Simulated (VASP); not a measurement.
# Ge: formation energy of Sn on the Ge site, part 3 of 4

Aim: the formation energy and local structure of Sn on the Ge site in Ge.

VASP 6.6.1, plane waves and PAW; the level of theory is named at each step.

So far. Step 2 (Relaxing the host crystal): The run ended after 2 ionic steps, 0.005 eV below its first step, once forces and stress met EDIFFG = -0.02. Step 3 (The supercell without the defect): The host is treated as a metal, as its relaxation found a gap under 0.3 eV or none, and only the neutral defect is run.

**4. Reference Sn**

This step: PBEsol; plane waves and PAW (Sn) (VASP 6.6.1).

System of this step: Sn. The structure is tetragonal, space group I4_1/amd (No. 141). Conventional cell: a = 5.820 Å, b = 5.820 Å, c = 3.178 Å, α = 90.00°, β = 90.00°, γ = 90.00°. Nearest to Sn lie 6 Sn at 3.02 to 3.18 Å.

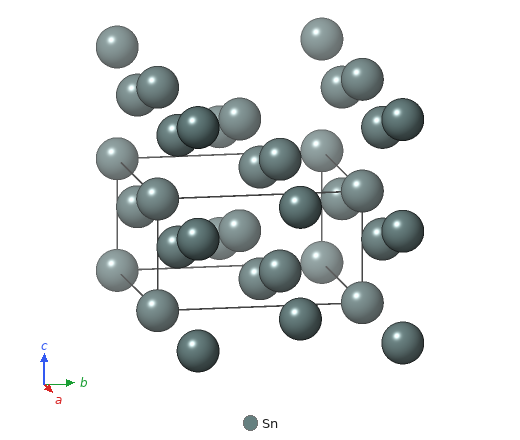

The cell of this step (tin teal). 2×1×2 conventional cells are drawn. Some periodic images of atoms are drawn too.

The reference for Sn is its crystal, relaxed at the cutoff of the large cell.

INCAR

```
SYSTEM = Sn
PREC = Normal
ENCUT = 300
EDIFF = 1E-05
NELM = 120
ISMEAR = 1
SIGMA = 0.1
LREAL = Auto
ALGO = Fast
GGA = PS
NBANDS = 10
LORBIT = 11
LWAVE = .FALSE.
LCHARG = .FALSE.
KPAR = 8
LASPH = .TRUE.
IBRION = 2
NSW = 25
ISIF = 3
EDIFFG = -0.02
POTIM = 0.4
```

POSCAR

```
Sn
1.0
   -2.9100000000      2.9100000000      1.5888600000
    2.9100000000     -2.9100000000      1.5888600000
    2.9100000000      2.9100000000     -1.5888600000
Sn
2
Direct
    0.0000000000      0.0000000000      0.0000000000
    0.2500000000      0.7500000000      0.5000000000
```

KPOINTS

```
Automatic mesh
0
Gamma
10 10 10
0 0 0
```

Potentials, in the order of the species: Sn (PBE family, release 64).

Run with:

```console
$ mpirun -np 8 vasp_std
```

What it wrote:

```text
[banner, memory and clock lines left out]
running    8 mpi-ranks, on    1 nodes
 distrk:  each k-point on    1 cores,    8 groups
 distr:  one band on    1 cores,    1 groups

 POSCAR found type information on POSCAR Sn
 POSCAR found :  1 types and       2 ions
 [... a notice as in an earlier step ...]

|                                                                             |
|               ----> ADVICE to this user running VASP <----                  |
|                                                                             |
|     You have a (more or less) 'small supercell' and for smaller cells       |
|     it is recommended to use the reciprocal-space projection scheme!        |
|     The real-space optimization is not efficient for small cells and it     |
|     is also less accurate ...                                               |
|     Therefore, set LREAL=.FALSE. in the INCAR file.                         |
|                                                                             |

 [... a notice as in an earlier step ...]

 LDA part: xc-table for (Slater+PW92), standard interpolation
 POSCAR, INCAR and KPOINTS ok, starting setup
 FFT: planning ... GRIDC
 FFT: planning ... GRID_SOFT
 FFT: planning ... GRID
 WAVECAR not read
 entering main loop
       N       E                     dE             d eps       ncg     rms          rms(c)
DAV:   1     0.623728228270E+01    0.62373E+01   -0.21069E+03  2040   0.378E+02
DAV:   2    -0.819490856058E+01   -0.14432E+02   -0.13959E+02  2976   0.602E+01
DAV:   3    -0.854376204105E+01   -0.34885E+00   -0.34738E+00  2580   0.951E+00
DAV:   4    -0.854490828236E+01   -0.11462E-02   -0.11461E-02  2488   0.654E-01
DAV:   5    -0.854491196376E+01   -0.36814E-05   -0.36815E-05  2466   0.368E-02    0.261E+00
RMM:   6    -0.850924341328E+01    0.35669E-01   -0.39388E-03  2040   0.445E-01    0.155E+00
RMM:   7    -0.848639620522E+01    0.22847E-01   -0.12913E-02  2040   0.821E-01    0.795E-02
RMM:   8    -0.848668312157E+01   -0.28692E-03   -0.16398E-03  2040   0.312E-01    0.168E-02
RMM:   9    -0.848668982447E+01   -0.67029E-05   -0.85273E-05  1994   0.794E-02
   1 F= -.84866898E+01 E0= -.84864843E+01  d E =-.848669E+01
 curvature:   0.00 expect dE= 0.000E+00 dE for cont linesearch  0.000E+00
 trial: gam= 0.00000 g(F)=  0.261E-49 g(S)=  0.129E-02 ort = 0.000E+00 (trialstep = 0.100E+01)
 search vector abs. value=  0.129E-02
 bond charge predicted
       N       E                     dE             d eps       ncg     rms          rms(c)
DAV:   1    -0.848809942963E+01   -0.14163E-02   -0.24201E-02  2442   0.638E-01    0.770E-02
RMM:   2    -0.848792242818E+01    0.17700E-03   -0.45543E-04  2040   0.124E-01    0.420E-02
RMM:   3    -0.848782021822E+01    0.10221E-03   -0.13135E-04  2040   0.591E-02    0.287E-03
RMM:   4    -0.848782105017E+01   -0.83195E-06   -0.80099E-06  1447   0.197E-02
   2 F= -.84878211E+01 E0= -.84876679E+01  d E =-.113123E-02
[...]
3 F= -.84895744E+01 E0= -.84898660E+01  d E =-.288456E-02
[...]
4 F= -.84896237E+01 E0= -.84898871E+01  d E =-.293385E-02
 curvature:  -1.31 expect dE=-0.101E-03 dE for cont linesearch -0.645E-04
 ZBRENT: interpolating
 opt :   3.5251  next Energy=    -8.489663 (dE=-0.297E-02)
 bond charge predicted
       N       E                     dE             d eps       ncg     rms          rms(c)
DAV:   1    -0.848969711438E+01   -0.74028E-04   -0.23307E-03  2378   0.199E-01    0.249E-02
RMM:   2    -0.848967680431E+01    0.20310E-04   -0.42311E-05  1939   0.382E-02    0.136E-02
RMM:   3    -0.848966531168E+01    0.11493E-04   -0.14362E-05  1507   0.190E-02    0.948E-04
RMM:   4    -0.848966538963E+01   -0.77954E-07   -0.74725E-07  1098   0.613E-03
   5 F= -.84896654E+01 E0= -.84899615E+01  d E =-.297557E-02
 curvature:  -0.80 expect dE=-0.219E-04 dE for cont linesearch -0.906E-07
 trial: gam= 0.01192 g(F)=  0.325E-49 g(S)=  0.275E-04 ort = 0.121E-04 (trialstep = 0.151E+01)
 search vector abs. value=  0.280E-04
 reached required accuracy - stopping structural energy minimisation
```

Wall time 11 s (8 MPI ranks of AMD EPYC 7R43, shared host); peak memory 0.84 GiB.

Parts of OUTCAR (step 4):

```text
  LATTYP: Found a body centered tetragonal cell.
 ALAT       =     5.8200000000
 C/A-ratio  =     0.5460000000

 Subroutine GETGRP returns: Found 16 space group operations
 (whereof  8 operations were pure point group operations)

The static configuration has the point symmetry D_2d.
 The point group associated with its full space group is D_4h.

 Found    102 irreducible k-points:

   k-points           NKPTS =    102   k-points in BZ     NKDIM =    102   number of bands    NBANDS=     10

   dimension x,y,z NGX =    20 NGY =   20 NGZ =   20
   dimension x,y,z NGXF=    40 NGYF=   40 NGZF=   40

   ENCUT  =  300.0 eV  22.05 Ry    4.70 a.u.   6.23  6.23  6.23*2*pi/ulx,y,z

   NELECT =       8.0000    total number of electrons

 E-fermi :   5.1920

 k-point     1 :       0.0000    0.0000    0.0000
  band No.  band energies     occupation
      1      -6.0235      2.00000
      2       1.3407      2.00000
      3       3.0943      2.00000
      4       3.0943      2.00000
      5       8.0218      0.00000
      6      11.2485      0.00000
      7      11.2485      0.00000
      8      12.3387      0.00000
      9      12.4503      0.00000
    ...

 k-point     2 :       0.1000    0.0000   -0.0000
  band No.  band energies     occupation
      1      -5.8199      2.00000
      2       1.1112      2.00000
      3       3.1199      2.00000
      4       3.7152      2.00000
      5       8.3576      0.00000
      6      10.3423      0.00000
      7      10.8123      0.00000
      8      11.0419      0.00000
      9      11.2730      0.00000
    ...

  Total       -0.0182324     -0.0182324     -0.0275660      0.0000000      0.0000000      0.0000000
  in kB       -0.5405782     -0.5405782     -0.8173147      0.0000000      0.0000000      0.0000000
  external PRESSURE =      -0.6328237 kB  Pullay stress =       0.0000000 kB

  energy-cutoff  :      300.00
  volume of cell :       54.04
      direct lattice vectors                 reciprocal lattice vectors
    -2.934779937  2.934779937  1.568499258     0.000000000  0.170370525  0.318776051
     2.934779937 -2.934779937  1.568499258     0.170370525  0.000000000  0.318776051
     2.934779937  2.934779937 -1.568499258     0.170370525  0.170370525  0.000000000

 POSITION                                       TOTAL-FORCE (eV/Angst)
 -----------------------------------------------------------------------------------
      0.00000      0.00000     -0.00000        -0.000000      0.000000     -0.000000
      2.93478      0.00000      0.78425         0.000000     -0.000000      0.000000
 -----------------------------------------------------------------------------------
    total drift:                                0.000000      0.000000     -0.000000

  FREE ENERGIE OF THE ION-ELECTRON SYSTEM (eV)
  ---------------------------------------------------
  free  energy   TOTEN  =        -8.4896653896 eV

  energy  without entropy=       -8.4905535714  energy(sigma->0) =       -8.48996145

 total charge
# of ion       s       p       d       tot
------------------------------------------
    1        1.470   1.471   0.109   3.050
    2        1.470   1.471   0.109   3.050
--------------------------------------------------
tot          2.939   2.942   0.219   6.100

[... 1 part as in an earlier step ...]

[... 7 further parts left out ...]
```

CONTCAR:

```
Sn
   1.00000000000000
    -2.9347799367455401    2.9347799367455401    1.5684992576929311
     2.9347799367455401   -2.9347799367455401    1.5684992576929311
     2.9347799367455401    2.9347799367455401   -1.5684992576929311
  Sn
     2
Direct
     0.0000000000000000    0.0000000000000000    0.0000000000000000
     0.2500000000000000    0.7500000000000000    0.5000000000000000
```

The data set Sn keeps the semicore shell frozen, which is cheaper and a little less accurate. The run keeps the 16 symmetry operations of its start, so it cannot find a distortion of lower symmetry.

The steps of the relaxation:

| step | energy less that of the first step (eV) | largest force (eV/Å) | pressure (GPa) | volume (Å³) |
| --- | --- | --- | --- | --- |
| 1 | 0.0000 | 0.0000 | 0.06 | 53.82 |
| 2 | -0.0011 | 0.0000 | -0.06 | 53.88 |
| 3 | -0.0029 | 0.0000 | -0.08 | 54.07 |
| 4 | -0.0029 | 0.0000 | -0.05 | 54.02 |
| 5 | -0.0030 | 0.0000 | -0.06 | 54.04 |

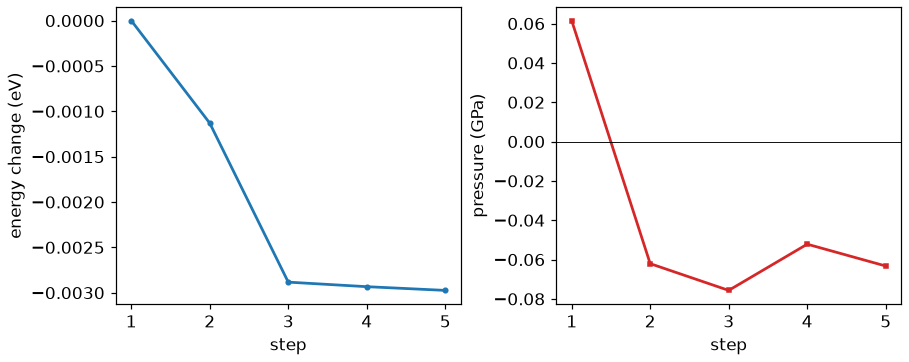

Energy and pressure along the relaxation.

| conventional cell, symmetrised | before | after | change |
| --- | --- | --- | --- |
| a (Å) | 5.820 | 5.870 | +0.9 % |
| b (Å) | 5.820 | 5.870 | +0.9 % |
| c (Å) | 3.178 | 3.137 | -1.3 % |
| volume (Å³/atom) | 26.91 | 27.02 | +0.4 % |

Final coordinates:

```
Sn
1.0
    -2.93478    2.93478    1.56850
     2.93478   -2.93478    1.56850
     2.93478    2.93478   -1.56850
Sn
2
Direct
  0.00000 0.00000 0.00000
  0.25000 0.75000 0.50000
```

Numbers from this step:

| Item | Value |
| --- | --- |
| electronic steps | 25 |
| electrons | 8 |
| free energy (TOTEN) | -8.490 eV |
| energy at zero smearing | -8.490 eV |
| Fermi energy | 5.192 eV |
| metallic | yes |

The run ended after 5 ionic steps, 0.003 eV below its first step, once forces and stress met EDIFFG = -0.02.

Energy at zero smearing: -8.48996 eV.

(Continued in part 4 of 4.)

[Lines on the potential files, build, host, timing and source positions are cut from VASP's logs without a mark.]

[Logs are printed without paths, hosts, clocks, repeated set-up lines and the standing remarks that a program may print on its own settings, such as how far it seeks lower states.]

[Hosts, paths, dates, database ids (printed as entryN), source tags and the programs' standing remarks are cut or masked in the printed files.]

[Runs that stopped without an error message from VASP are left out.]

[In band tables of VASP the shares of atoms and orbitals are scaled to a sum of 1 inside the atoms' spheres.]
